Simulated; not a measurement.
**Single-point calculation, with input and output: Ta$_{3}$Si**

- system: Ta$_{3}$Si (Pm-3n, 8 atoms in the cell)
- method: DFT r2SCAN, scalar-relativistic, plane waves, PAW, no spin polarisation

The structure was made by swapping elements on the sites of another compound; it need not be a known phase. It belongs to a series of runs on one base structure; here: A15 type (Pm-3n, No. 223).

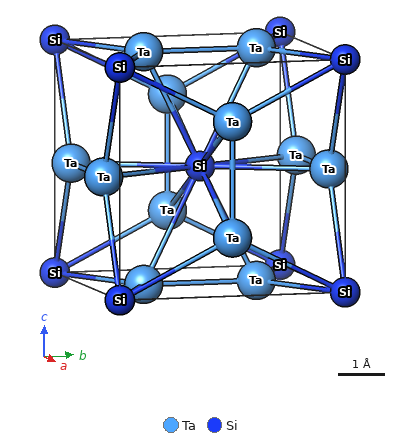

The structure (ball-and-stick view of the cell of the calculation, seen slightly off an axis). Near neighbours in the crystal (not all of them lie inside the picture): Ta has 4 Si at 2.86 Å and 2 Ta at 2.56 Å; Si has 12 Ta at 2.86 Å.

Input file
```yaml
crystal:
  lattice:
    - [5.1245214688, 0.0, 0.0]
    - [0.0, 5.1245214688, 0.0]
    - [0.0, 0.0, 5.1245214688]
  atoms:
    - { symbol: Ta, position: [0.0, 0.5, 0.25] }
    - { symbol: Ta, position: [0.0, 0.5, 0.75] }
    - { symbol: Ta, position: [0.25, 0.0, 0.5] }
    - { symbol: Ta, position: [0.75, 0.0, 0.5] }
    - { symbol: Ta, position: [0.5, 0.75, 0.0] }
    - { symbol: Ta, position: [0.5, 0.25, 0.0] }
    - { symbol: Si, position: [0.0, 0.0, 0.0] }
    - { symbol: Si, position: [0.5, 0.5, 0.5] }
basis:
  ecutwfc: 500
kpoints:
  mp_grid: { grid: [4, 4, 4] }
hamiltonian:
  xc: r2scan
scf:
  occupations: { method: gaussian, width: 0.1 }
  lower_state_search: "off"
output:
  forces: true
  stress: true
  eigenvalues: true
```

Launch command:
```bash
dft run input.yaml --threads 1 --pin off --max-ram 3072MiB --backend cpu --events-out ev --progress --plain --runs-dir out
```

Output
```
Engine: dft, x86_64-unknown-linux-gnu
Pseudopotentials: kind: paw
Pseudopotential: Ta, paw, valence charge 13, recommended cutoff 500 eV (meta_gga), Ta.paw
Pseudopotential: Si, paw, valence charge 4, recommended cutoff 500 eV (meta_gga), Si.paw
Functional definition: r2SCAN
  parameter k0 = 0.174
  parameter k1 = 0.065
  parameter a1 = 4.9479
  exchange = r2scan_x(k0 = k0, k1 = k1, a1 = a1)
  correlation = r2scan_c
Crystal: 8 atoms, lattice volume = 134.574 Å³
Basis set: ecut = 500 eV, 3407 PW (Γ), exchange–correlation on 160×160×160 points (64 copies of the dense FFT grid, shifted against one another)
Bands: 52, of which v1, the nominal top of the filled ones, is band 43 counted from 1 (42 counted from 0)
Symmetry: 48 space group operations
Space group: Pm-3n (ITA 223), of the structure as read, at distance tolerance 5.1e-5 Å
k-points: 10 of 64
Non-local potential: Ta, projectors of the file, l = 0: 3, l = 1: 2, l = 2: 2, l = 3: 1
Non-local potential: Si, projectors of the file, l = 0: 2, l = 1: 2, l = 2: 2
PAW form: soft (Blöchl's): semilocal exchange-correlation on the pseudo side does not see the compensation charge
PAW frozen core: Ta, regenerated for the run's functional (the file was generated under x = pbe(κ = 0.804, μ = 0.2195149727645171), c = pbe(β = 0.06672455060314922))
PAW frozen core: Si, regenerated for the run's functional (the file was generated under x = pbe(κ = 0.804, μ = 0.2195149727645171), c = pbe(β = 0.06672455060314922))
PAW one-centre angular grid: Ta, 590 points (default); XC on 160 Gauss nodes
PAW one-centre angular grid: Si, 302 points (default); XC on 160 Gauss nodes
Initial density: superposition of atomic densities (neutral atoms: chi_scale 0, normalization atom), corrected by the library's trained network
Initial wavefunctions: pseudopotential atomic-orbital guess
Functional: x = r2scan, c = r2scan; τ floored in thin density (d = 2e-4 eV/Å³)
SCF iter   1: F=-60946.508073 eV  HF=-60946.391959 eV  |F-HF|=1.16e-1  |Δ(HF+E_count)|=         —  Δρ=7.38e-3  dr2=5.83e-2  dr2_τ=1.24e-1  ethr=1.77e-3  ⟨swp⟩=6.1  Hψ=2151  notcnv=0  defer=2
preconditioner: auto → Kerker (q_TF=auto, 2.532 Å⁻¹)  [metal: Δε(μ)=0.022 eV  Ē_g=5.550 eV  σ=0.100 eV  W_gap=0.12  n_scr=32 (ndim 8)  ℏωp=19.7 eV  f_vac=0.000  D(μ)=9.68/eV (n_scr^D=92)]
SCF iter   2: F=-60946.526822 eV  HF=-60946.530112 eV  |F-HF|=3.29e-3  |Δ(HF+E_count)|=   1.38e-1  Δρ=4.69e-3  dr2=2.24e-2  dr2_τ=1.29e-3  ethr=6.78e-5  ⟨swp⟩=3.0  Hψ=1085  notcnv=0  defer=3
SCF iter   3: F=-60946.530852 eV  HF=-60946.530939 eV  |F-HF|=8.69e-5  |Δ(HF+E_count)|=   8.27e-4  Δρ=6.13e-4  dr2=5.25e-4  dr2_τ=1.87e-4  ethr=2.60e-5  ⟨swp⟩=2.0  Hψ=709  notcnv=0  defer=3
SCF iter   4: F=-60946.530958 eV  HF=-60946.530962 eV  |F-HF|=3.47e-6  |Δ(HF+E_count)|=   2.25e-5  Δρ=1.80e-4  dr2=2.43e-5  dr2_τ=3.36e-6  ethr=6.11e-7  ⟨swp⟩=2.7  Hψ=946  notcnv=0  defer=3
SCF iter   5: F=-60946.530960 eV  HF=-60946.530960 eV  |F-HF|=3.70e-7  |Δ(HF+E_count)|=   1.38e-6  Δρ=2.23e-5  dr2=5.89e-7  dr2_τ=6.79e-7  ethr=2.83e-8  ⟨swp⟩=2.1  Hψ=813  notcnv=0  defer=3
SCF iter   6: F=-60946.530960 eV  HF=-60946.530960 eV  |F-HF|=5.82e-11  |Δ(HF+E_count)|=   1.68e-7  Δρ=8.38e-6  dr2=8.30e-8  dr2_τ=3.40e-9  ethr=1.16e-10  ⟨swp⟩=11.2  Hψ=2358  notcnv=0
SCF 1 converged in 6 iterations: F = -60946.530960 eV  dr2 = 8.30e-8
  greatest PAW one-centre occupation: 0.998 electrons in one spin orbital (limit 2), on the Ta atom at site 3 (counted from 0), in its partial waves of l = 0
SCF converged after 6 iterations
Free energy (F): -60946.530960 eV
Harris-Foulkes:  -60946.530960 eV  (|F-HF|=5.82e-11)
Internal energy: -60946.480251 eV  (E = F + TS)
E sigma→0 (E₀):  -60946.505605 eV
Entropy (-TS):   -0.050709 eV (-6.339 meV/atom)
Fermi energy:    17.237341 eV
--- Per-component energies (eV) ---
  E_band       = -728.967762
  E_kinetic    = 2289.583835
  E_local      = -3880.932620  (includes V_loc(G=0)·N_el)
  E_nonlocal   = 137.419287
  E_hartree    = 1410.416095
  E_xc         = -1332.852150
  E_vxc        = -1437.038352  (∫ρ·V_xc dr)
  E_paw        = -51578.384412  (= ΣΔE_a)
  E_vpaw       = -730.179151  (= ΣTr[D̂ρ^β])
  E_aug_tail   = 0.000457  (compensation charges beyond the density's cutoff)
  E_vtau       = 71.354218  (kinetic-family band-sum trace: ∫τ·v_τ [+ j·A + Jᵃ·Aᵃ] dr)
  E_ewald      = -7987.040195
  E_core_change = -4.690548  (= ΣΔE_core)
  E_smearing   = -0.050709  (= −TS)
  E_closure    = 0.000000  (closes the sum)
  Σ components = -60946.530960   (vs F -60946.530960, Δ=0.00e0)
--- Forces (eV/Å), atoms counted from 1 ---
  atom   1  Ta     0.00000000     0.00000000    -0.00000000
  atom   2  Ta     0.00000000     0.00000000     0.00000000
  atom   3  Ta     0.00000000    -0.00000000     0.00000000
  atom   4  Ta     0.00000000     0.00000000     0.00000000
  atom   5  Ta     0.00000000     0.00000000     0.00000000
  atom   6  Ta    -0.00000000    -0.00000000     0.00000000
  atom   7  Si    -0.00000000     0.00000000     0.00000000
  atom   8  Si    -0.00000000    -0.00000000     0.00000000
  max |Σ_I F_I| component: 8.67e-19 eV/Å
--- Stress (GPa, compression-positive) ---
       -3.922961       0.000000       0.000000
        0.000000      -3.922961       0.000000
        0.000000       0.000000      -3.922961
  P = ⅓ Tr σ = -3.9230 GPa (-39.230 kbar)
--- Band table (eV; the first three rows and the last of 10) ---
  k-point 0: bands = ["-51.9518", "-51.9008", "-51.9008", "-51.7170", "-51.7170", "-51.7170", "-18.9429", "-18.9429", "-18.7614", "-18.0603", "-18.0603", "-18.0603", "-17.6292", "-17.6292", "-17.6292", "-17.6093", "-17.6093", "-17.6093", "-17.4964", "-17.4964", "-17.4964", "-16.7749", "-16.7749", "-16.7749", "6.4345", "8.7634", "12.7765", "12.7765", "12.7765", "13.1440", "13.1440", "13.3623", "13.3623", "13.3623", "14.2341", "14.7944", "14.7944", "14.7944", "15.8251", "16.3804", "16.3804", "16.3804", "17.2373", "17.2373", "18.8517", "20.7315", "20.7315", "20.9883", "20.9883", "20.9883", "22.2387", "22.2387"]
  k-point 1: bands = ["-51.9395", "-51.9063", "-51.8790", "-51.7462", "-51.7170", "-51.7170", "-18.9322", "-18.8731", "-18.5788", "-18.0524", "-18.0524", "-17.9861", "-17.6872", "-17.6872", "-17.6710", "-17.6100", "-17.5407", "-17.5407", "-17.5161", "-17.5156", "-17.5156", "-17.1160", "-16.7755", "-16.7755", "6.8784", "8.5872", "12.0746", "12.1287", "12.8663", "12.8663", "13.5482", "13.5482", "13.7614", "14.3021", "14.8394", "14.8692", "14.8692", "14.8759", "15.9568", "16.3635", "16.3784", "16.3784", "17.2640", "17.2878", "19.1989", "19.9299", "20.3891", "20.3891", "20.8109", "20.9939", "21.4498", "21.6392"]
  k-point 2: bands = ["-51.9207", "-51.9207", "-51.8152", "-51.8152", "-51.7170", "-51.7170", "-18.9014", "-18.9014", "-18.0453", "-18.0453", "-17.8919", "-17.8919", "-17.8175", "-17.8175", "-17.7041", "-17.7041", "-17.5632", "-17.5632", "-17.5505", "-17.5505", "-17.4967", "-17.4967", "-16.7762", "-16.7762", "7.8903", "7.8903", "11.4222", "11.4222", "12.9273", "12.9273", "13.7628", "13.7628", "14.7935", "14.7935", "15.2730", "15.2730", "15.7843", "15.7843", "15.9251", "15.9251", "16.2197", "16.2197", "16.4966", "16.4966", "19.3054", "19.3054", "20.3888", "20.3888", "20.5277", "20.5277", "20.8686", "20.8686"]
  k-point 9: bands = ["-51.8181", "-51.8181", "-51.8181", "-51.8181", "-51.8181", "-51.8181", "-17.9732", "-17.9732", "-17.9615", "-17.9615", "-17.9615", "-17.9615", "-17.9615", "-17.9615", "-17.6300", "-17.6300", "-17.6300", "-17.6300", "-17.6300", "-17.6300", "-17.5667", "-17.5667", "-17.5667", "-17.5667", "8.9085", "8.9085", "12.5112", "12.5112", "12.5112", "12.5112", "12.5112", "12.5112", "15.4407", "15.4407", "15.4407", "15.4407", "15.4407", "15.4407", "17.1814", "17.1814", "17.1814", "17.1814", "17.4362", "17.4362", "17.4362", "17.4362", "17.4362", "17.4362", "20.7775", "20.7775", "20.7775", "20.7775"]
```

Key numbers

| quantity | value |
| --- | --- |
| outcome | converged |
| space group (tolerance 0.01 Å) | Pm-3n (223) |
| electrons treated | 86 |
| free energy | −60946.5310 eV |
| Fermi energy | 17.237 eV |
| gap on the k-point mesh | none (metallic) |
| pressure | −3.92 GPa |
| largest force (length of the vector) | under 0.001 eV/Å |
| hardware | 1 thread of Intel Xeon @ 2.50GHz (Skylake/Cascade Lake), 32 GiB of memory available, shared host |
| wall time | 11 s |
| peak memory | 0.72 GiB |

Remarks

Spin–orbit coupling is left out, which matters for Ta.
